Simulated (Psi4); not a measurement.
C2H5B: single-point calculation

C2H5B, SMILES BC=C, computed with HF/cc-pVTZ, RHF (Psi4 1.11).

The geometry comes from this level: PBE0-D4/def2-TZVP.

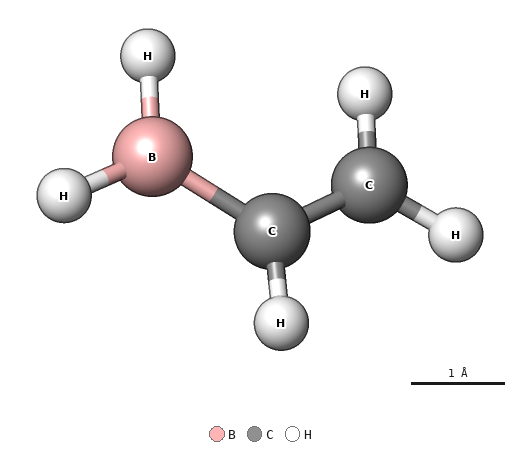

**Figure 1.** The structure as given in the input (ball-and-stick view, seen at a tilt).

## Input file (c2h5b.py)
```python
import psi4

psi4.set_memory(1600000000)
psi4.set_num_threads(1)
psi4.core.set_output_file('c2h5b.out', False)

molecule = psi4.geometry("""
0 1
B     -0.619200     0.876300    -0.693900
C      0.322000     0.273500     0.357500
C      0.459500    -1.054300     0.465500
H     -1.226400     0.135900    -1.414800
H     -0.762800     2.058300    -0.813400
H      0.897400     0.899500     1.037300
H     -0.092700    -1.722500    -0.189400
H      1.114300    -1.523800     1.195500
symmetry c1
""")

options = {'basis': 'cc-pVTZ', 'reference': 'rhf', 'puream': True, 'scf_type': 'df', 'df_basis_scf': 'cc-pvtz-jkfit'}
psi4.set_options(options)

e = psi4.energy("hf", molecule=molecule)
print(f'total energy {e:.8f} hartree = {e * 27.211386:.5f} eV')
for k, v in sorted(psi4.core.scalar_variables().items()):
    print(f'{k:45s} {v:18.10f}')
```

Hardware: 1 thread of Intel Xeon @ 2.60GHz (Ice Lake), 24 GiB of memory available, shared host.

Run as:
```bash
python c2h5b.py
```

## The program's output
```
=> Loading Basis Set <=

    Name: CC-PVTZ
    Role: ORBITAL
    Keyword: BASIS

         ---------------------------------------------------------
                                   SCF
                              RHF Reference
                        1 Threads,   1525 MiB Core
         ---------------------------------------------------------

  ==> Geometry <==

    Molecular point group: c1
    Full point group: C1

    Geometry (in Angstrom), charge = 0, multiplicity = 1:

       Center              X                  Y                   Z               Mass
    ------------   -----------------  -----------------  -----------------  -----------------
         B           -0.681381932511     0.873202245970    -0.745097935052    11.009305360000
         C            0.259818067489     0.270402245970     0.306302064948    12.000000000000
         C            0.397318067489    -1.057397754030     0.414302064948    12.000000000000
         H           -1.288581932511     0.132802245970    -1.465997935052     1.007825032230
         H           -0.824981932511     2.055202245970    -0.864597935052     1.007825032230
         H            0.835218067489     0.896402245970     0.986102064948     1.007825032230
         H           -0.154881932511    -1.725597754030    -0.240597935052     1.007825032230
         H            1.052118067489    -1.526897754030     1.144302064948     1.007825032230

  Running in c1 symmetry.

  Rotational constants: A =      1.61635  B =      0.34203  C =      0.28229 [cm^-1]
  Rotational constants: A =  48457.09703  B =  10253.66076  C =   8462.88931 [MHz]
  Nuclear repulsion =   58.087442208705703

  Charge       = 0
  Multiplicity = 1
  Electrons    = 22
  Nalpha       = 11
  Nbeta        = 11

  ==> Algorithm <==

  SCF Algorithm Type is DF.
  DIIS enabled.
  MOM disabled.
  Fractional occupation disabled.
  Guess Type is SAD.
  Energy threshold   = 1.00e-06
  Density threshold  = 1.00e-06
  Integral threshold = 1.00e-12

  ==> Primary Basis <==

  Basis Set: CC-PVTZ
    Blend: CC-PVTZ
    Number of shells: 60
    Number of basis functions: 160
    Number of Cartesian functions: 180
    Spherical Harmonics?: true
    Max angular momentum: 3

   => Loading Basis Set <=

    Name: CC-PVTZ-JKFIT
    Role: JKFIT
    Keyword: DF_BASIS_SCF

  ==> Integral Setup <==

  DFHelper Memory: AOs need 0.079 GiB; user supplied 1.118 GiB.
  SCF_SUBTYPE=INCORE selected. In-core MEM_DF algorithm will be used.
  Using in-core AOs.

  ==> MemDFJK: Density-Fitted J/K Matrices <==

    J tasked:                   Yes
    K tasked:                   Yes
    wK tasked:                   No
    Memory [MiB]:              1144
    Algorithm:                 Core
    Schwarz Cutoff:           1E-12
    Mask sparsity (%):       1.1875
    Fitting Condition:        1E-10

   => Auxiliary Basis Set <=

  Basis Set: CC-PVTZ-JKFIT
    Blend: CC-PVTZ-JKFIT
    Number of shells: 125
    Number of basis functions: 387
    Number of Cartesian functions: 463
    Spherical Harmonics?: true
    Max angular momentum: 4

  Minimum eigenvalue in the overlap matrix is 4.8740257435E-04.
  Reciprocal condition number of the overlap matrix is 6.9728995419E-05.
    Using symmetric orthogonalization.

  ==> Pre-Iterations <==

  SCF Guess: Superposition of Atomic Densities via on-the-fly atomic UHF (no occupation information).

   -------------------------
    Irrep   Nso     Nmo
   -------------------------
     A        160     160
   -------------------------
    Total     160     160
   -------------------------

  ==> Iterations <==

                           Total Energy        Delta E     RMS |[F,P]|

   @DF-RHF iter SAD:  -102.33286788179812   -1.02333e+02   0.00000e+00
   @DF-RHF iter   1:  -103.25053348902019   -9.17666e-01   2.20031e-03 ADIIS/DIIS
   @DF-RHF iter   2:  -103.31446693680010   -6.39334e-02   9.33536e-04 ADIIS/DIIS
   @DF-RHF iter   3:  -103.32624987811131   -1.17829e-02   1.88828e-04 ADIIS/DIIS
   @DF-RHF iter   4:  -103.32704897978718   -7.99102e-04   5.80726e-05 DIIS
   @DF-RHF iter   5:  -103.32710352248232   -5.45427e-05   1.14404e-05 DIIS
   @DF-RHF iter   6:  -103.32710903158939   -5.50911e-06   5.65417e-06 DIIS
   @DF-RHF iter   7:  -103.32711003406807   -1.00248e-06   2.13113e-06 DIIS
   @DF-RHF iter   8:  -103.32711026539724   -2.31329e-07   4.79000e-07 DIIS
  Energy and wave function converged.

  ==> Post-Iterations <==

    Orbital Energies [Eh]
    ---------------------

    Doubly Occupied:

       1A    -11.255461     2A    -11.211735     3A     -7.592544
       4A     -1.044039     5A     -0.804311     6A     -0.687370
       7A     -0.624973     8A     -0.562300     9A     -0.474952
      10A     -0.468680    11A     -0.390867

    Virtual:

      12A      0.061097    13A      0.156779    14A      0.177175
      15A      0.178286    16A      0.200440    17A      0.220760
      18A      0.261502    19A      0.274591    20A      0.293331
      21A      0.298571    22A      0.363358    23A      0.387947
      24A      0.443616    25A      0.471969    26A      0.498040
      27A      0.498982    28A      0.526298    29A      0.582710
      30A      0.588492    31A      0.597122    32A      0.623532
      33A      0.641713    34A      0.647834    35A      0.653745
      36A      0.676853    37A      0.726227    38A      0.792547
      39A      0.816059    40A      0.851841    41A      0.870536
      42A      0.908418    43A      0.954429    44A      0.986013
      45A      1.079716    46A      1.099725    47A      1.114252
      48A      1.129507    49A      1.148933    50A      1.205238
      51A      1.230518    52A      1.297246    53A      1.316461
      54A      1.318841    55A      1.378355    56A      1.403203
      57A      1.440229    58A      1.464674    59A      1.497984
      60A      1.522364    61A      1.540392    62A      1.560304
      63A      1.601409    64A      1.624777    65A      1.683520
      66A      1.716319    67A      1.732821    68A      1.831882
      69A      1.912052    70A      2.059742    71A      2.069416
      72A      2.140889    73A      2.182849    74A      2.246684
      75A      2.248716    76A      2.261310    77A      2.301149
      78A      2.336091    79A      2.337050    80A      2.465307
      81A      2.474646    82A      2.592092    83A      2.632155
      84A      2.635533    85A      2.684204    86A      2.770379
      87A      2.788376    88A      2.872952    89A      2.887448
      90A      3.009556    91A      3.022645    92A      3.115770
      93A      3.121326    94A      3.159036    95A      3.195785
      96A      3.220254    97A      3.284488    98A      3.289811
      99A      3.310142   100A      3.341369   101A      3.407537
     102A      3.418231   103A      3.514081   104A      3.554308
     105A      3.574629   106A      3.608487   107A      3.643876
     108A      3.650552   109A      3.702007   110A      3.730095
     111A      3.763510   112A      3.844738   113A      3.865166
     114A      3.871658   115A      3.934661   116A      3.976453
     117A      3.985093   118A      4.057048   119A      4.091163
     120A      4.095938   121A      4.117041   122A      4.157523
     123A      4.218612   124A      4.229993   125A      4.247302
     126A      4.303886   127A      4.326924   128A      4.347901
     129A      4.364790   130A      4.444428   131A      4.478528
     132A      4.507389   133A      4.556597   134A      4.591447
     135A      4.667427   136A      4.718277   137A      4.775895
     138A      4.855546   139A      4.875460   140A      4.910102
     141A      4.985159   142A      4.996532   143A      5.027114
     144A      5.057711   145A      5.195087   146A      5.256300
     147A      5.302018   148A      5.307651   149A      5.413314
     150A      5.439704   151A      5.557139   152A      5.586716
     153A      5.746099   154A      5.853905   155A      6.278508
     156A      6.308149   157A      6.611008   158A     10.317884
     159A     11.486209   160A     14.535757

    Final Occupation by Irrep:
              A
    DOCC [    11 ]
    NA   [    11 ]
    NB   [    11 ]

  @DF-RHF Final Energy:  -103.32711026539724

   => Energetics <=

    Nuclear Repulsion Energy =             58.0874422087057027
    One-Electron Energy =                -252.5945632448032256
    Two-Electron Energy =                  91.1800107707002780
    Total Energy =                       -103.3271102653972378

Computation Completed

Properties will be evaluated at   0.000000,   0.000000,   0.000000 [a0]

Properties computed using the SCF density matrix

 Multipole Moments:

 ------------------------------------------------------------------------------------
     Multipole            Electronic (a.u.)      Nuclear  (a.u.)        Total (a.u.)
 ------------------------------------------------------------------------------------

 L = 1.  Multiply by 2.5417464519 to convert [e a0] to [Debye]
 Dipole X            :         -0.0596168            0.2925249            0.2329081
 Dipole Y            :          0.6422103           -0.9903121           -0.3481017
 Dipole Z            :         -0.0443448            0.2973398            0.2529949
 Magnitude           :                                                    0.4893132

 ------------------------------------------------------------------------------------

	total time  =          2 seconds =       0.03 minutes
```

## Standard output
```
total energy -103.32711027 hartree = -2811.67388 eV
CURRENT ENERGY                                   -103.3271102654
CURRENT REFERENCE ENERGY                         -103.3271102654
DD SOLVATION ENERGY                                 0.0000000000
HF KINETIC ENERGY                                 103.2178890964
HF POTENTIAL ENERGY                              -206.5449993618
HF TOTAL ENERGY                                  -103.3271102654
HF VIRIAL RATIO                                     2.0010581612
NUCLEAR REPULSION ENERGY                           58.0874422087
ONE-ELECTRON ENERGY                              -252.5945632448
PCM POLARIZATION ENERGY                             0.0000000000
PE ENERGY                                           0.0000000000
SCF ITERATION ENERGY                             -103.3271102654
SCF ITERATIONS                                      8.0000000000
SCF TOTAL ENERGY                                 -103.3271102654
TWO-ELECTRON ENERGY                                91.1800107707
```

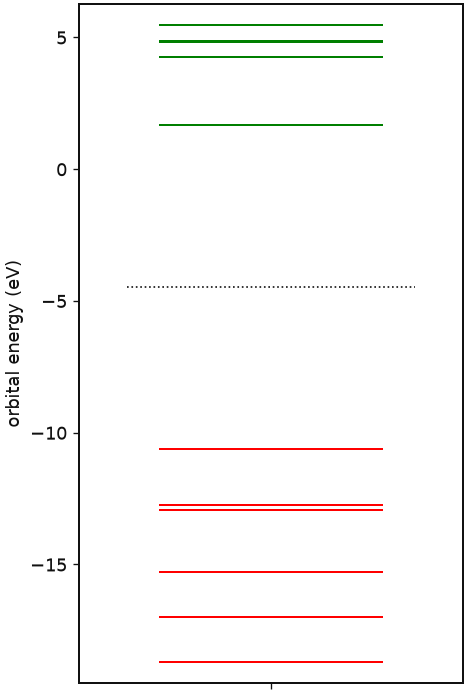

**Figure 2.** Orbital energies near the frontier; the dotted line parts filled from empty levels, and levels within 0.02 eV of each other stand side by side. Highest filled −10.64 eV, lowest empty 1.66 eV, 12.30 eV apart.

## Key numbers

```json
{"quantity": "outcome", "value": "converged"}
{"quantity": "total energy", "value": "−103.327110 hartree"}
{"quantity": "basis functions", "value": "160"}
{"quantity": "HOMO", "value": "−10.64 eV"}
{"quantity": "LUMO", "value": "1.66 eV"}
{"quantity": "dipole moment", "value": "1.24 D"}
{"quantity": "wall time", "value": "2.8 s"}
{"quantity": "peak memory", "value": "0.28 GiB"}
```
